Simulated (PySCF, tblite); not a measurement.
# C4H8BBrCl2: geometry, infrared bands and NMR shifts

Aim: predict the infrared bands and NMR shifts of C4H8BBrCl2 (`CC[C@H](Br)CB(Cl)Cl`).

The runs use tblite 0.8.0 and PySCF 2.14.0, with density-fitted response routines of our own; the level of theory stands in each step. All values are computed, except where a source is named. Atoms count from 0, in the outputs and in this text.

### Step 1. Starting geometry

16 atoms, charge 0, multiplicity 1; geometry from: force field or distance geometry start.

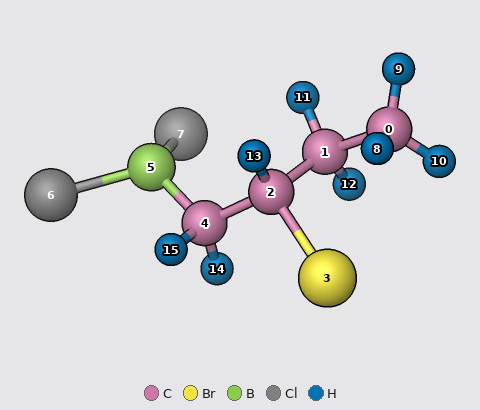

The starting geometry (carbon pink, bromine yellow, boron green, chlorine grey, hydrogen blue), atoms numbered.

### Step 2. Relaxing the molecule with GFN2-xTB

Job settings and geometry (Å):

```
{"job": {"kind": "relax", "xc": "GFN2-xTB", "basis": "xTB"}, "charge": 0, "multiplicity": 1}
C     -2.255100    -0.344800    -0.019500
C     -0.775900    -0.674800    -0.101300
C     -0.064400     0.622800    -0.178400
Br    -0.755000     1.473400    -1.820600
C      1.402500     0.583400    -0.333100
B      2.215900    -0.121400     0.796900
Cl     3.924500     0.597500     1.078400
Cl     2.246900    -1.981200     0.762500
H     -2.378600     0.757800    -0.022900
H     -2.750500    -0.703000     0.896800
H     -2.739000    -0.695000    -0.959500
H     -0.563700    -1.243800     0.845200
H     -0.660600    -1.327600    -0.967000
H     -0.320600     1.236400     0.697000
H      1.730900     0.167400    -1.302400
H      1.735100     1.661900    -0.341900
```

Run with:

```sh
$ OMP_NUM_THREADS=1 python probes_run.py task.json out
```

One launch serves the whole session: the jobs run in the order shown.

What it wrote:

```text
step      E/eV     max force
  0    -736.97673    3.617
  1    -737.38719    2.701
  2    -737.72424    1.328
  3    -737.80772    1.067
  4    -737.90298    0.687
  5    -737.94158    0.612
  6    -737.96892    0.445
  7    -737.98872    0.454
  8    -738.00712    0.359
  9    -738.02140    0.336
 10    -738.03296    0.272
 11    -738.04309    0.273
 12    -738.05177    0.289
 13    -738.05922    0.242
 14    -738.06582    0.217
 15    -738.07255    0.238
 16    -738.07980    0.228
 17    -738.08629    0.206
 18    -738.09174    0.200
 19    -738.09701    0.216
 20    -738.10191    0.242
 21    -738.10628    0.223
 22    -738.11040    0.158
 23    -738.11456    0.235
 24    -738.11892    0.218
 25    -738.12281    0.191
 26    -738.12558    0.126
 27    -738.12812    0.152
 28    -738.13119    0.210
 29    -738.13422    0.181
 30    -738.13636    0.111
 31    -738.13750    0.073
 32    -738.13833    0.073
 33    -738.13960    0.115
 34    -738.14152    0.133
 35    -738.14386    0.108
 36    -738.14626    0.149
 37    -738.14914    0.174
 38    -738.15347    0.216
 39    -738.16010    0.307
 40    -738.16929    0.316
 41    -738.18033    0.314
 42    -738.19179    0.273
 43    -738.20182    0.225
 44    -738.21008    0.203
 45    -738.13000    1.225
 46    -738.21737    0.150
 47    -738.22062    0.117
 48    -738.22675    0.295
 49    -738.22967    0.127
 50    -738.23214    0.108
 51    -738.23606    0.102
 52    -738.23778    0.102
 53    -738.23956    0.097
 54    -738.24216    0.090
 55    -738.24365    0.074
 56    -738.24424    0.066
 57    -738.24479    0.068
 58    -738.24556    0.062
 59    -738.24656    0.077
 60    -738.24744    0.068
 61    -738.24825    0.074
 62    -738.24920    0.077
 63    -738.25074    0.109
 64    -738.25250    0.120
 65    -738.25397    0.084
 66    -738.25488    0.065
 67    -738.25558    0.051
 68    -738.25642    0.074
 69    -738.25752    0.088
 70    -738.25855    0.075
 71    -738.25943    0.076
 72    -738.26012    0.064
 73    -738.26101    0.072
 74    -738.26188    0.079
 75    -738.26333    0.082
 76    -738.26487    0.095
 77    -738.26654    0.107
 78    -738.26795    0.098
 79    -738.26917    0.100
 80    -738.27039    0.107
 81    -738.27163    0.126
 82    -738.27254    0.093
 83    -738.27379    0.073
 84    -738.27505    0.094
 85    -738.27648    0.093
 86    -738.27855    0.092
 87    -738.28022    0.085
 88    -738.28098    0.051
 89    -738.28130    0.049
 90    -738.28159    0.038
 91    -738.28190    0.045
 92    -738.28221    0.027
 93    -738.28237    0.030
 94    -738.28256    0.033
 95    -738.28286    0.038
 96    -738.28333    0.048
 97    -738.28398    0.056
 98    -738.28474    0.060
 99    -738.28566    0.066
100    -738.28693    0.072
101    -738.28834    0.093
102    -738.28912    0.107
103    -738.29081    0.101
104    -738.29216    0.089
105    -738.29428    0.097
106    -738.29604    0.068
107    -738.29710    0.118
108    -738.29807    0.123
109    -738.29900    0.077
110    -738.30052    0.091
111    -738.30185    0.094
112    -738.30268    0.092
113    -738.30323    0.050
114    -738.30365    0.051
115    -738.30412    0.044
116    -738.30470    0.045
117    -738.30507    0.050
118    -738.30568    0.058
119    -738.30641    0.068
120    -738.30745    0.074
121    -738.30881    0.068
122    -738.31045    0.082
123    -738.31194    0.095
124    -738.29836    0.550
125    -738.31365    0.080
126    -738.31470    0.081
127    -738.31770    0.287
128    -738.32050    0.086
129    -738.32289    0.081
130    -738.32402    0.328
131    -738.32774    0.062
132    -738.32938    0.058
133    -738.32842    0.275
134    -738.33143    0.041
135    -738.33204    0.046
136    -738.33277    0.102
137    -738.33316    0.049
138    -738.33353    0.026
139    -738.33380    0.029
140    -738.33400    0.027
141    -738.33414    0.023
142    -738.33427    0.019
143    -738.33432    0.019
144    -738.33440    0.016
145    -738.33445    0.013
146    -738.33450    0.012
147    -738.33453    0.012
148    -738.33456    0.011
149    -738.33457    0.009
```

Step by step: (not every step is listed)

```csv
step,energy from step 0 (eV),largest force (eV/Å)
0,0.0000,3.6170
1,-0.4105,2.7008
2,-0.7475,1.3276
3,-0.8310,1.0674
4,-0.9262,0.6866
5,-0.9649,0.6125
6,-0.9922,0.4453
7,-1.0120,0.4540
8,-1.0304,0.3587
21,-1.1295,0.2228
34,-1.1648,0.1333
47,-1.2439,0.1169
60,-1.2707,0.0681
73,-1.2843,0.0716
86,-1.3018,0.0922
99,-1.3089,0.0658
112,-1.3260,0.0924
125,-1.3369,0.0802
138,-1.3568,0.0256
144,-1.3577,0.0157
145,-1.3577,0.0130
146,-1.3578,0.0122
147,-1.3578,0.0121
148,-1.3578,0.0112
149,-1.3578,0.0086
```

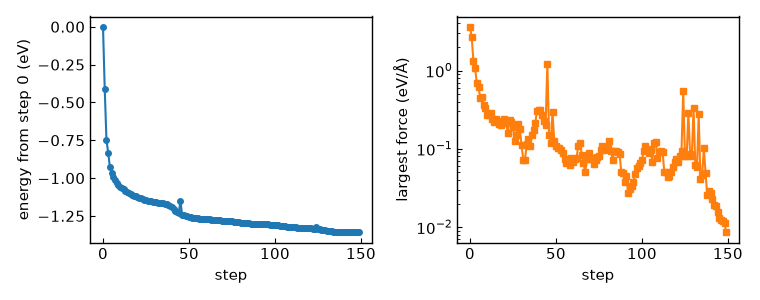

Energy and largest force along the relaxation.

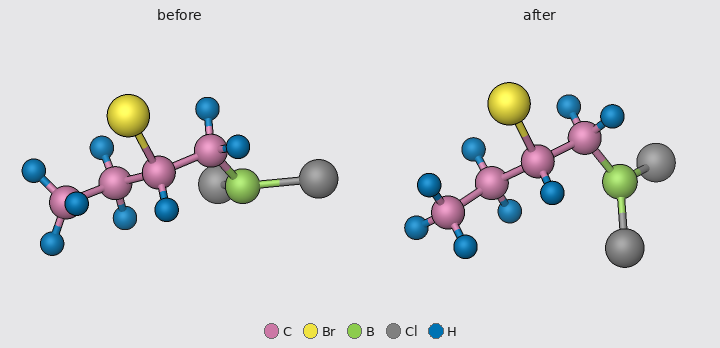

The geometry before (left) and after (right).

Distances of close pairs at the start and the end, largest changes first:

```csv
bond,before (Å),after (Å),change (Å)
B5–Cl6,1.875,1.719,-0.156
B5–Cl7,1.860,1.716,-0.144
C2–C4,1.476,1.526,+0.051
C1–C2,1.482,1.521,+0.039
C4–B5,1.561,1.595,+0.034
C4–H15,1.129,1.097,-0.032
C1–H11,1.125,1.094,-0.031
C0–H10,1.114,1.088,-0.026
```

The end geometry stands in the next job.

### Step 3. Harmonic vibrations with GFN2-xTB

Job settings and geometry (Å):

```
{"job": {"kind": "ir", "xc": "GFN2-xTB", "basis": "xTB"}, "charge": 0, "multiplicity": 1}
C     -2.265718    -0.173809     0.227245
C     -0.837727    -0.567037    -0.127656
C      0.043163     0.633111    -0.440757
Br    -0.605778     1.508161    -2.088319
C      1.508566     0.252187    -0.634134
B      2.267328    -0.202005     0.692789
Cl     1.767978     0.347878     2.243078
Cl     3.649480    -1.213798     0.588305
H     -2.276480     0.481132     1.096205
H     -2.853296    -1.059075     0.456445
H     -2.741122     0.344472    -0.602742
H     -0.385869    -1.096211     0.716151
H     -0.843098    -1.246641    -0.983490
H     -0.058385     1.396510     0.333045
H      1.578736    -0.516321    -1.409281
H      2.044625     1.120389    -1.036800
```

What it wrote:

```text
mode    cm-1     km/mol
  1      19.2      0.14
  2      63.3      4.58
  3      71.8      1.31
  4     114.4      2.70
  5     158.0      2.01
  6     194.8      1.43
  7     228.6      1.21
  8     251.9      0.91
  9     290.2      0.67
 10     342.1      2.01
 11     359.3      4.45
 12     458.7      4.74
 13     525.9      1.06
 14     614.1     11.27
 15     742.8     56.92
 16     803.8     54.09
 17     840.8     14.73
 18     923.6     29.92
 19     984.9    110.75
 20    1049.8      8.44
 21    1067.5      9.98
 22    1078.2     20.11
 23    1120.5     18.87
 24    1171.2      7.73
 25    1213.7     10.34
 26    1242.3     21.77
 27    1272.4     44.15
 28    1299.7     64.26
 29    1345.4      3.80
 30    1420.7     10.47
 31    1448.3     11.29
 32    1475.6      7.85
 33    1496.9      5.02
 34    1500.5      5.57
 35    2923.6      2.26
 36    2959.5      8.28
 37    2963.0     39.04
 38    2971.1      4.99
 39    2980.2     17.89
 40    3033.6     25.98
 41    3038.9     34.64
 42    3048.2     17.32
```

The strongest bands and the atoms that carry them (share of the mass-weighted mode):

```csv
cm⁻¹,km/mol,atoms
743,56.9,"B5 51 %, C4 15 %, H15 11 %"
804,54.1,"B5 33 %, C4 18 %, H15 16 %, H14 11 %"
924,29.9,"H9 23 %, C2 21 %"
985,110.8,"B5 61 %, C4 22 %"
1272,44.1,"H11 36 %, H13 29 %, C2 10 %"
1300,64.3,"H14 39 %, H13 22 %, C4 15 %"
2963,39.0,"H11 49 %, H13 32 %"
3039,34.6,H10 83 %
```

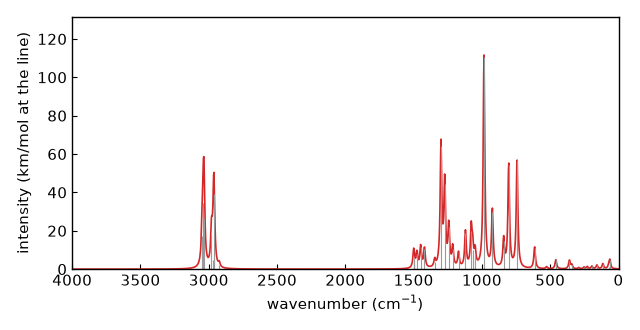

The infrared spectrum from these modes, unscaled. Lines are broadened to a width of 14 cm⁻¹ (Lorentzian).

### Step 4. Shielding tensors: PBE0/pcSseg-1

Settings changed since step 3:

```diff
@@ -1,2 +1,2 @@
-{"job": {"kind": "ir", "xc": "GFN2-xTB", "basis": "xTB"}, "charge": 0, "multiplicity": 1}
+{"job": {"kind": "nmr", "xc": "PBE0", "basis": "pcSseg-1"}, "charge": 0, "multiplicity": 1}
 C     -2.265718    -0.173809     0.227245
```

Method: GIAO PBE0/pcSseg-1 NMR shielding, non-relativistic, gas phase.

What it wrote:

```text
coarse grid: 65640 points
cycle   1  E = -3675.5320293236  dE = -3.774e-01  |g| = 7.739e-01  |ddm| = 3.602e+00
cycle   2  E = -3675.5323073340  dE = -2.780e-04  |g| = 5.289e-01  |ddm| = 7.443e-01
cycle   3  E = -3675.5783467549  dE = -4.604e-02  |g| = 1.500e-01  |ddm| = 4.922e-01
cycle   4  E = -3675.5837013036  dE = -5.355e-03  |g| = 4.083e-02  |ddm| = 1.551e-01
cycle   5  E = -3675.5840384218  dE = -3.371e-04  |g| = 9.789e-03  |ddm| = 4.537e-02
cycle   6  E = -3675.5840644318  dE = -2.601e-05  |g| = 2.050e-03  |ddm| = 1.252e-02
cycle   7  E = -3675.5840653668  dE = -9.350e-07  |g| = 8.336e-04  |ddm| = 2.516e-03
final grid: 135584 points
cycle   8  E = -3675.5841020049  dE =  1.673e-08  |g| = 1.115e-03  |ddm| = 2.644e-03
cycle   9  E = -3675.5841017018  dE =  3.031e-07  |g| = 1.562e-03  |ddm| = 2.283e-03
cycle  10  E = -3675.5841023105  dE = -6.086e-07  |g| = 9.609e-05  |ddm| = 1.360e-03
cycle  11  E = -3675.5841023127  dE = -2.201e-09  |g| = 1.167e-05  |ddm| = 1.042e-04
cycle  12  E = -3675.5841023127  dE = -3.001e-11  |g| = 6.814e-06  |ddm| = 1.924e-05
converged SCF energy = -3675.5841023127

GIAO shielding tensors (ppm)
atom      isotropic    diamagn.    paramagn.     s11        s22        s33       span
  0 C      170.667     245.340     -74.673    158.631    165.304    188.065     29.433
  1 C      147.994     248.072    -100.077    135.544    139.799    168.640     33.096
  2 C      118.545     246.209    -127.665     79.853    124.741    151.040     71.187
  3 Br    2134.097    3123.313    -989.216   1659.680   1767.473   2975.139   1315.458
  4 C      138.562     250.736    -112.174    109.704    132.275    173.707     64.003
  5 B       38.091     189.141    -151.051     -5.745     32.690     87.328     93.073
  6 Cl     677.384    1148.003    -470.619    372.770    714.561    944.821    572.050
  7 Cl     654.263    1145.972    -491.709    360.066    723.427    879.297    519.230
  8 H       30.818      29.436       1.381     26.329     28.979     37.146     10.817
  9 H       30.572      28.031       2.541     25.709     27.186     38.821     13.112
 10 H       29.906      29.053       0.853     23.785     31.796     34.136     10.351
 11 H       30.084      32.202      -2.118     24.468     31.110     34.674     10.207
 12 H       30.244      31.382      -1.138     26.898     29.381     34.455      7.557
 13 H       27.452      31.788      -4.336     22.446     25.374     34.536     12.090
 14 H       29.279      30.758      -1.479     24.763     29.379     33.695      8.932
 15 H       29.397      29.192       0.205     23.604     30.948     33.639     10.035
```

It took 94 s on 1 thread of Arm Neoverse N1, shared host; peak memory 1.1 GiB.

Shifts follow as δ = σ(reference) − σ, with reference shieldings (ppm) from runs at the same level and on the same kind of geometry: 1H TMS 31.72, 13C TMS 186.9, 11B BF3·OEt2 100.1, 35Cl HCl 950, 79Br HBr 2622. The references are single molecules in the gas phase. Atoms listed in one row are averaged.

```csv
atoms,environment,σ (ppm),δ (ppm),δ scaled to CDCl3
C2,sp3 CH bonded to Br,118.5,68.4,50.0
C4,sp3 CH2 bonded to B,138.6,48.4,45.3
C1,sp3 CH2,148.0,38.9,36.1
C0,methyl carbon,170.7,16.3,14.0
H13,hydrogen on an sp3 CH bonded to Br,27.45,4.26,4.13
H14,hydrogen on an sp3 CH2 bonded to B,29.28,2.44,2.40
H15,hydrogen on an sp3 CH2 bonded to B,29.40,2.32,2.29
H11,hydrogen on an sp3 CH2,30.08,1.63,1.64
H12,hydrogen on an sp3 CH2,30.24,1.47,1.49
"H8, H9, H10",hydrogen on a methyl carbon,30.43,1.29,1.32
Br3,bromine bonded to C,2134,488,–
B5,"boron bonded to C, 2 Cl",38.1,62.0,–
"Cl6, Cl7",chlorine bonded to B,666,284,–
```

The scaled column applies a straight-line fit of computed shieldings to shifts measured in CDCl3, with any fitted terms for Cl, Br or S neighbours (root-mean-square error 0.16 ppm for H, 1.9 ppm for C).

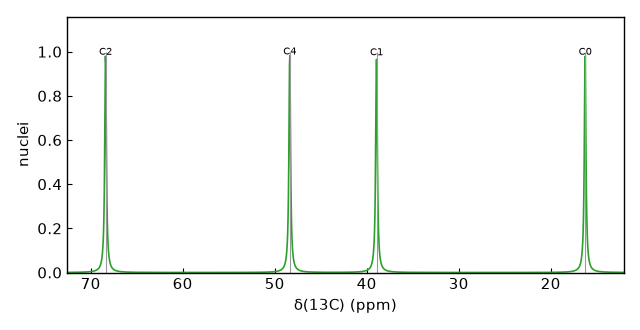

13C lines at the computed shifts, without couplings. Lines are broadened to a width of 0.21 ppm (Lorentzian).

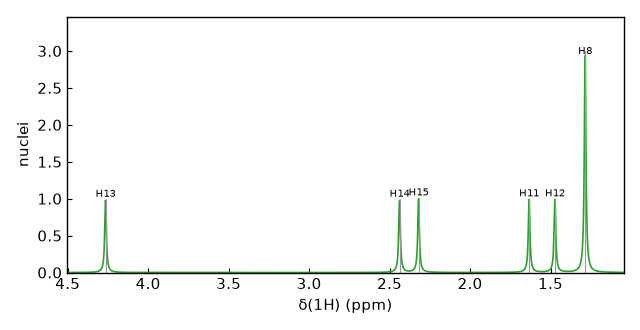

1H lines at the computed shifts, without couplings. Lines are broadened to a width of 0.01 ppm (Lorentzian).

Charges from the same density, by scheme (e):

```csv
atoms,Mulliken,IAO,Hirshfeld,ESP fit
C0,-0.25,-0.42,-0.12,-0.50
C1,-0.21,-0.25,-0.07,0.09
C2,-0.32,-0.11,0.00,-0.40
Br3,-0.14,-0.10,-0.05,-0.10
C4,-0.32,-0.42,-0.16,-0.14
B5,0.44,0.14,0.18,0.22
"Cl6, Cl7",-0.16,-0.03,-0.04,-0.10
```

Mulliken charges:

C0 -0.25; C1 -0.21; C2 -0.32; Br3 -0.14; C4 -0.32; B5 0.44; Cl6 -0.16; Cl7 -0.16; H8 0.11; H9 0.12; H10 0.13; H11 0.14; H12 0.13; H13 0.16; H14 0.15; H15 0.17

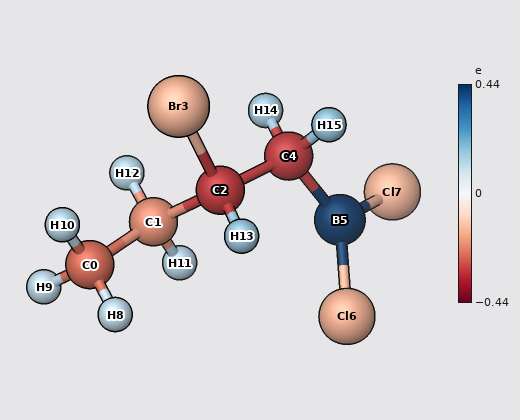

Mulliken charges, as colours on the atoms.

Mayer bond orders: C0–C1 1.07, C1–C2 0.97, C2–Br3 1.01, C2–C4 0.99, C4–B5 1.00, B5–Cl6 1.18, B5–Cl7 1.20.

The fields below are evaluated on a grid from the run's orbitals.

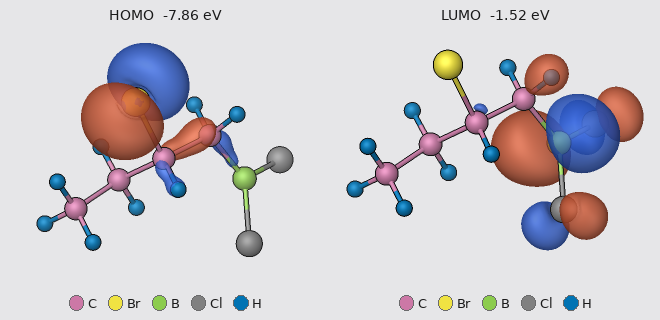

Frontier orbitals at PBE0/pcSseg-1; each surface holds 70 % of the orbital's density, blue and red mark the sign.

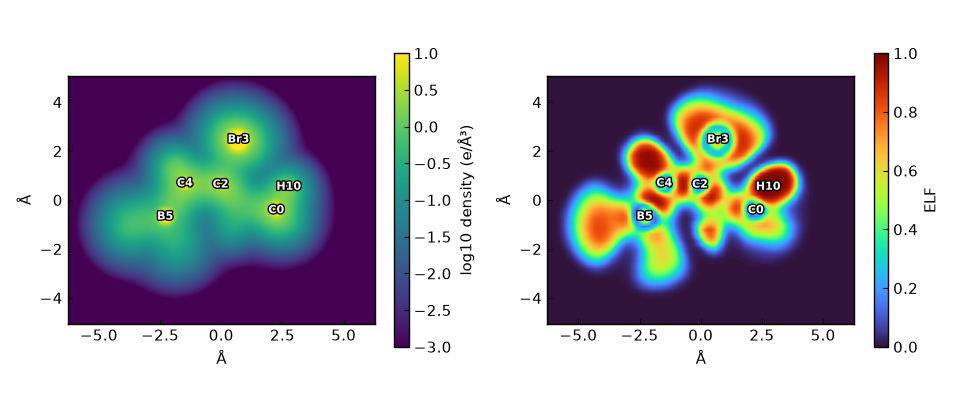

Density (left) and ELF (right) in a plane through or near 6 of the atoms.

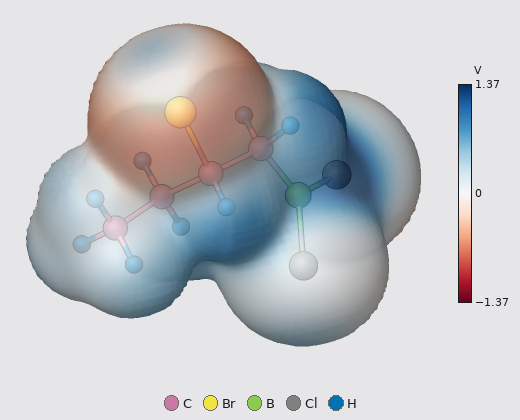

Electrostatic potential on the surface of density 0.002 e/bohr³; red is low, blue high. It runs from -0.63 V near Br3 to 1.37 V near B5.

### Step 5. Results

| quantity | value |
| --- | --- |
| strongest single infrared mode (GFN2-xTB) | 985 cm⁻¹, 111 km/mol |
| zero-point energy (GFN2-xTB) | 73.1 kcal/mol |
| 13C shifts against TMS (PBE0/pcSseg-1) | 68.4, 48.4, 38.9, 16.3 ppm |
| 1H shifts against TMS (PBE0/pcSseg-1, means over atoms taken as alike) | 4.26, 2.44, 2.32, 1.63, 1.47, 1.29 ppm |
| 79Br shifts against HBr (PBE0/pcSseg-1) | 488 ppm |
| 11B shifts against BF3·OEt2 (PBE0/pcSseg-1) | 62.0 ppm |
| 35Cl shifts against HCl (PBE0/pcSseg-1, means over atoms taken as alike) | 284 ppm |
| surface potential, least and greatest | -0.63 V and 1.37 V |

**Reading.** Over 149 steps the energy fell by 1.358 eV; of the close pairs, B5–Cl6 changed most, 1.875 to 1.719 Å. No mode is imaginary among the 42: a minimum at this level. The strongest single mode, at 985 cm⁻¹, moves mainly B5. GFN2-xTB is a fitted tight-binding method: band positions and strengths are rough. Its intensities can rank the bands wrongly. C2 stands next to heavy halogen, whose spin-orbit shielding this run leaves out, so the computed shift lies too far downfield, most of all for carbon beside Br or I. The most deshielded hydrogen is H13 (hydrogen on an sp3 CH bonded to Br), at 4.26 ppm: its carbon carries Br, hence the downfield position. At PBE0/pcSseg-1: The widest tensor belongs to Br3: span 1315 ppm, with a paramagnetic part of -989 ppm. At PBE0/pcSseg-1, counted by nearest atom on the grid, the HOMO lies on Br3 82 %, the LUMO on B5 57 %; Cl6, Cl7 about 13 % each. Spin-orbit coupling is left out, which matters for shieldings and couplings at and beside the heavy atoms.
